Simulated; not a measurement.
CH$_{7}$F$_{2}$NSi$_{2}$: nudged elastic band (part 2 of 2)

CH$_{7}$F$_{2}$NSi$_{2}$, SMILES C[Si](F)(F)[SiH2]N; RKS B3LYP-D4/def2-SVP. It belongs to a series of runs on one base structure; here: band between the two ends.

Geometry of the input (Å):
```
C  0.3022  -2.3111  0.0506
Si -0.5188  -0.6888  -0.3418
F  -2.1223  -0.8608  -0.1127
F  -0.3362  -0.3829  -1.9386
Si 0.2504  1.2505  0.7353
N  -0.1721  2.5205  -0.3670
H  -0.1294  -3.1218  -0.5590
H  0.1645  -2.5697  1.1131
H  1.3839  -2.2609  -0.1528
H  1.7122  1.0741  1.0439
H  -0.4266  1.4671  2.0476
H  -0.0698  2.3509  -1.3633
H  -0.0176  3.4981  -0.1407
```

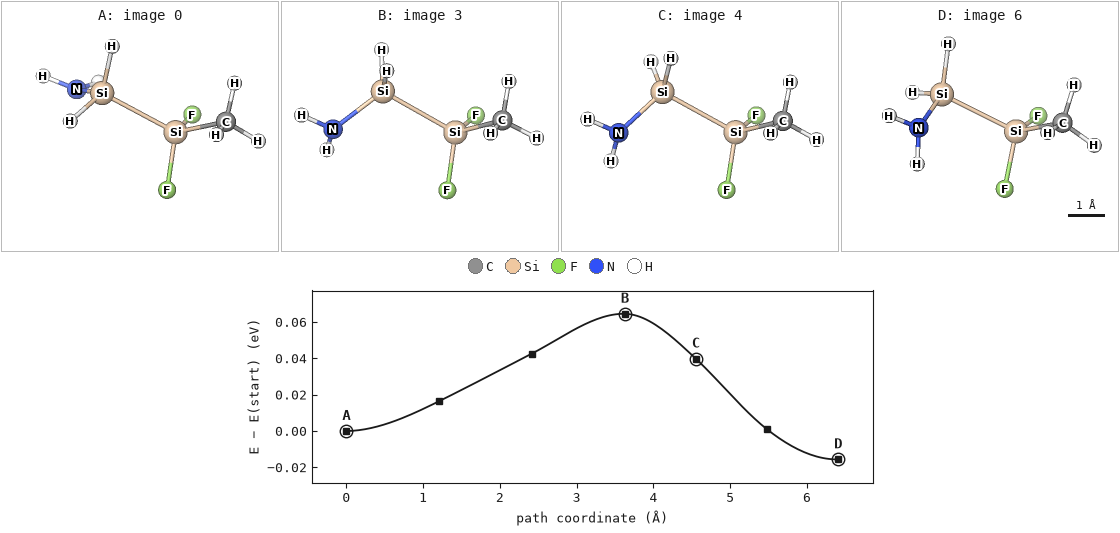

Images of the last band (counted from 0; ball-and-stick, seen at a tilt) above the energy along the path; the line is a cubic interpolation that uses the forces. The highest image is number 3, 0.065 eV above the start and 0.080 eV above the end (the climbing image); the end lies 0.016 eV below the start. The path is 6.40 Å long. The band converged in 33 iterations.

```
Total energy: -23824.66152550 eV, -875.5401621264 hartree
Atom 0 at     0.005957    -2.251074     0.359115 Å, force    -0.001767     0.000018    -0.004073 eV/Å
Atom 1 at    -0.217828    -0.760593    -0.733830 Å, force     0.012714     0.010371     0.006568 eV/Å
Atom 2 at    -1.780718    -0.650213    -1.181844 Å, force     0.010093     0.044099     0.028153 eV/Å
Atom 3 at     0.606079    -1.011992    -2.118335 Å, force    -0.012566    -0.004520    -0.006319 eV/Å
Atom 4 at     0.563400     1.233360     0.255593 Å, force     0.026666     0.004192     0.001485 eV/Å
Atom 5 at    -0.623933     2.504799     0.233312 Å, force     0.017323    -0.009558    -0.024584 eV/Å
Atom 6 at    -0.306787    -3.179274    -0.145728 Å, force    -0.010147     0.011742    -0.016707 eV/Å
Atom 7 at    -0.579873    -2.142066     1.286093 Å, force    -0.007708    -0.006002    -0.002525 eV/Å
Atom 8 at     1.067345    -2.352774     0.640411 Å, force    -0.005181    -0.010607     0.000362 eV/Å
Atom 9 at     1.881763     1.539914    -0.394487 Å, force     0.037140    -0.014351     0.013957 eV/Å
Atom 10 at     0.854201     0.919566     1.687762 Å, force     0.014069     0.027776     0.007482 eV/Å
Atom 11 at    -1.033003     2.779399    -0.655914 Å, force    -0.036809    -0.043942    -0.001302 eV/Å
Atom 12 at    -0.416104     3.336249     0.782551 Å, force    -0.043827    -0.009218    -0.002495 eV/Å
Dipole moment:     0.099965     0.240413     0.321763 e Å
this run last wrote the band of iteration 33 to [file]
```

The last band as extended XYZ (Å, eV, eV/Å):
```
13
Properties=species:S:1:pos:R:3:forces:R:3 image=0 energy=-23824.72581
C     0.3022   -2.3111    0.0506    0.0014  -0.0015  -0.0005
Si   -0.5188   -0.6888   -0.3418    0.0026  -0.0025   0.0002
F    -2.1223   -0.8608   -0.1127   -0.0029   0.0016   0.0009
F    -0.3362   -0.3829   -1.9386    0.0001   0.0019  -0.0008
Si    0.2504    1.2505    0.7353    0.0019   0.0001   0.0025
N    -0.1721    2.5205   -0.3670   -0.0003  -0.0028   0.0054
H    -0.1294   -3.1218   -0.5590    0.0008   0.0009   0.0011
H     0.1645   -2.5697    1.1131   -0.0001  -0.0001   0.0000
H     1.3839   -2.2609   -0.1528   -0.0008  -0.0005   0.0000
H     1.7122    1.0741    1.0439   -0.0011  -0.0018  -0.0008
H    -0.4266    1.4671    2.0476   -0.0012  -0.0012   0.0009
H    -0.0698    2.3509   -1.3633    0.0006   0.0046  -0.0033
H    -0.0176    3.4981   -0.1407   -0.0009   0.0012  -0.0056
13
Properties=species:S:1:pos:R:3:forces:R:3 image=1 energy=-23824.70930
C     0.2179   -2.3253    0.1753    0.0067  -0.0001   0.0027
Si   -0.4215   -0.7088   -0.4866    0.0052  -0.0008   0.0031
F    -2.0497   -0.7579   -0.4869    0.0050   0.0074   0.0152
F     0.0031   -0.5694   -2.0581   -0.0143  -0.0056  -0.0020
Si    0.3537    1.2254    0.5920    0.0069  -0.0017  -0.0018
N    -0.3706    2.5910   -0.1994    0.0172   0.0084  -0.0098
H    -0.1700   -3.1743   -0.4103   -0.0028   0.0021  -0.0099
H    -0.0927   -2.4599    1.2244    0.0018  -0.0063  -0.0046
H     1.3188   -2.3507    0.1374    0.0038  -0.0105  -0.0003
H     1.8560    1.1531    0.5630    0.0040  -0.0130   0.0223
H    -0.0353    1.2212    2.0338   -0.0073   0.0109  -0.0092
H    -0.4080    2.5924   -1.2150   -0.0030   0.0084  -0.0096
H    -0.1813    3.5285    0.1451   -0.0232   0.0009   0.0040
13
Properties=species:S:1:pos:R:3:forces:R:3 image=2 energy=-23824.68311
C     0.1207   -2.3031    0.2752    0.0053  -0.0005   0.0023
Si   -0.3181   -0.7325   -0.6215    0.0106   0.0022   0.0038
F    -1.9319   -0.6809   -0.8386    0.0083   0.0231   0.0210
F     0.3112   -0.7917   -2.1258   -0.0142  -0.0063  -0.0067
Si    0.4656    1.2194    0.4305    0.0146  -0.0019  -0.0015
N    -0.5224    2.5856    0.0104    0.0269   0.0128  -0.0019
H    -0.2267   -3.1923   -0.2751   -0.0064   0.0068  -0.0168
H    -0.3382   -2.3133    1.2772   -0.0018  -0.0075  -0.0041
H     1.2132   -2.3794    0.3999    0.0038  -0.0114   0.0009
H     1.9242    1.3144    0.0806    0.0212  -0.0168   0.0260
H     0.4030    1.0253    1.9109   -0.0066   0.0173  -0.0022
H    -0.7587    2.7362   -0.9660   -0.0286  -0.0088  -0.0194
H    -0.3215    3.4776    0.4568   -0.0331  -0.0090  -0.0012
13
Properties=species:S:1:pos:R:3:forces:R:3 image=3 energy=-23824.66124
C     0.0060   -2.2511    0.3591   -0.0018   0.0000  -0.0041
Si   -0.2178   -0.7606   -0.7338    0.0127   0.0104   0.0066
F    -1.7807   -0.6502   -1.1818    0.0101   0.0441   0.0282
F     0.6061   -1.0120   -2.1183   -0.0126  -0.0045  -0.0063
Si    0.5634    1.2334    0.2556    0.0267   0.0042   0.0015
N    -0.6239    2.5048    0.2333    0.0173  -0.0096  -0.0246
H    -0.3068   -3.1793   -0.1457   -0.0101   0.0117  -0.0167
H    -0.5799   -2.1421    1.2861   -0.0077  -0.0060  -0.0025
H     1.0673   -2.3528    0.6404   -0.0052  -0.0106   0.0004
H     1.8818    1.5399   -0.3945    0.0371  -0.0144   0.0140
H     0.8542    0.9196    1.6878    0.0141   0.0278   0.0075
H    -1.0330    2.7794   -0.6559   -0.0368  -0.0439  -0.0013
H    -0.4161    3.3362    0.7826   -0.0438  -0.0092  -0.0025
13
Properties=species:S:1:pos:R:3:forces:R:3 image=4 energy=-23824.68595
C    -0.0873   -2.2034    0.3768   -0.0044   0.0044   0.0009
Si   -0.0794   -0.7538   -0.7905    0.0110   0.0096   0.0077
F    -1.5646   -0.5749   -1.4405    0.0096   0.0384   0.0194
F     0.8994   -1.1164   -2.0429   -0.0057  -0.0073  -0.0020
Si    0.6441    1.2686    0.1811    0.0252   0.0048  -0.0006
N    -0.7038    2.3500    0.3886    0.0117  -0.0080  -0.0160
H    -0.4040   -3.1313   -0.1263   -0.0114   0.0137  -0.0164
H    -0.7659   -2.0150    1.2243   -0.0103  -0.0063   0.0013
H     0.9259   -2.3596    0.7827   -0.0098  -0.0077   0.0010
H     1.8030    1.7867   -0.6192    0.0293  -0.0101  -0.0015
H     1.1664    0.9412    1.5428    0.0241   0.0288   0.0034
H    -1.2556    2.5982   -0.4285   -0.0363  -0.0498   0.0056
H    -0.5577    3.1750    0.9662   -0.0331  -0.0105  -0.0027
13
Properties=species:S:1:pos:R:3:forces:R:3 image=5 energy=-23824.72479
C    -0.1828   -2.1351    0.3730   -0.0038   0.0040   0.0032
Si    0.0727   -0.7361   -0.8263    0.0050   0.0053   0.0056
F    -1.3135   -0.4881   -1.6537    0.0057   0.0211   0.0095
F     1.1690   -1.2059   -1.9374   -0.0013  -0.0049   0.0019
Si    0.7214    1.3117    0.1276    0.0138   0.0050  -0.0014
N    -0.7510    2.1519    0.5261    0.0011  -0.0088  -0.0153
H    -0.5263   -3.0476   -0.1406   -0.0065   0.0096  -0.0119
H    -0.9318   -1.8572    1.1319   -0.0093  -0.0047   0.0030
H     0.7611   -2.3654    0.8937   -0.0073  -0.0026   0.0003
H     1.6807    2.0178   -0.7847    0.0160  -0.0041  -0.0065
H     1.4494    1.0416    1.4041    0.0173   0.0181  -0.0024
H    -1.4319    2.2990   -0.2149   -0.0147  -0.0380   0.0117
H    -0.6965    2.9785    1.1159   -0.0158  -0.0002   0.0023
13
Properties=species:S:1:pos:R:3:forces:R:3 image=6 energy=-23824.74141
C    -0.2795   -2.0446    0.3530    0.0005   0.0019   0.0008
Si    0.2240   -0.7221   -0.8538   -0.0073  -0.0027  -0.0061
F    -1.0404   -0.4378   -1.8511    0.0042  -0.0004   0.0023
F     1.4200   -1.2944   -1.8011   -0.0029   0.0015   0.0036
Si    0.7747    1.3543    0.0822    0.0009   0.0059   0.0058
N    -0.7640    1.9392    0.6574    0.0003  -0.0038  -0.0094
H    -0.6557   -2.9365   -0.1737    0.0015  -0.0008   0.0000
H    -1.0765   -1.6636    1.0118    0.0010  -0.0001  -0.0001
H     0.5727   -2.3448    0.9836   -0.0008  -0.0020  -0.0005
H     1.5046    2.2065   -0.9142    0.0001   0.0013   0.0000
H     1.6769    1.1915    1.2606   -0.0009   0.0007   0.0002
H    -1.5363    1.9635   -0.0041    0.0003   0.0003   0.0045
H    -0.7999    2.7543    1.2640    0.0032  -0.0018  -0.0010
```

Summary:

| quantity | value |
| --- | --- |
| outcome | converged |
| highest image above the start | 0.065 eV |
| highest image above the end | 0.080 eV |
| hardware | 2 threads of Arm Neoverse V1, 24 GiB of memory available, shared host |
| wall time | 10 min (CPU time 20 min) |
| peak memory | 0.31 GiB |

Remarks:

Whether the highest image is a saddle point, and of what order, was not checked.
